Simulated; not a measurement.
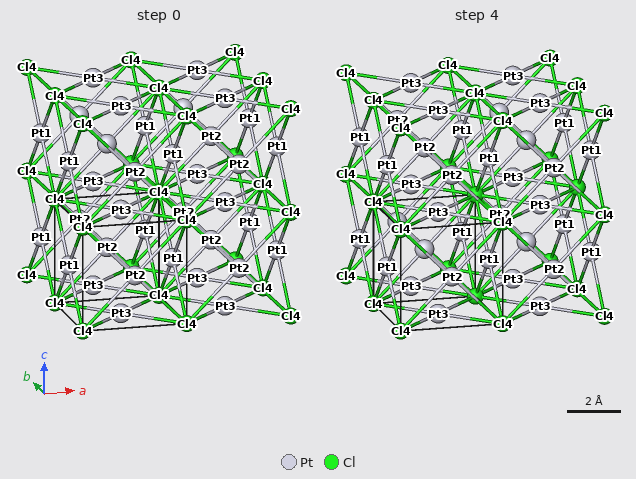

The structure of a crystal of Pt₃Cl (built on the Cu3Au (L1_2)_221 type) (coarse preliminary run) before (left) and after (right) a relaxation, at one scale.

A ball-and-stick model of the cell of the calculation, repeated 2 × 2 × 2 with one cell outlined, seen slightly off an axis.

Case: Cu3Au (L1_2) type (Pm-3m, No. 221).

Theory: DFT PBE, scalar-relativistic, plane waves, PAW. Set-up: plane-wave cutoff 420 eV; k-point mesh 4 × 4 × 4; occupations gaussian; smearing width 0.1 eV; no spin polarisation; cell and atoms relaxed; force threshold 0.04 eV/Å; at most 70 steps.

Q: Summarise the run.

A: The atoms keep their places relative to the cell (all moves are under 0.005 Å). The volume changes by −6.0 %, with a = b = c 4.119 → 4.035 Å (−2.0 %). Near-neighbour distances that change, for instance: Pt1–Cl4 2.913 → 2.853 Å. The space group stays Pm-3m (No. 221). The energy falls by 28.1 meV per atom in 2 accepted moves (4 points after the start). All forces vanish by symmetry, so only the cell relaxes. Pressure: −7.99 GPa at the start and −0.04 GPa at the end. The line search rejected the trial step at point 1 of the run. At 1 point the geometry stayed and the basis and grid were re-selected for the new cell (energy shift of 0.3 meV per atom at most each time).

Limits of the set-up: the k-point mesh is coarse for a cell with partly filled bands.

Cost: the PBE cell relaxation behind this (4 atoms in its input) took 7.2 s on one thread of Arm Neoverse V2, with a peak memory of 0.31 GiB. The command was `dft run input.yaml --threads 1 --pin off --max-ram 2560MiB --backend cpu --events-out ev --progress --plain --runs-dir out`. The host was shared, so the time is rough. The program was a development build.
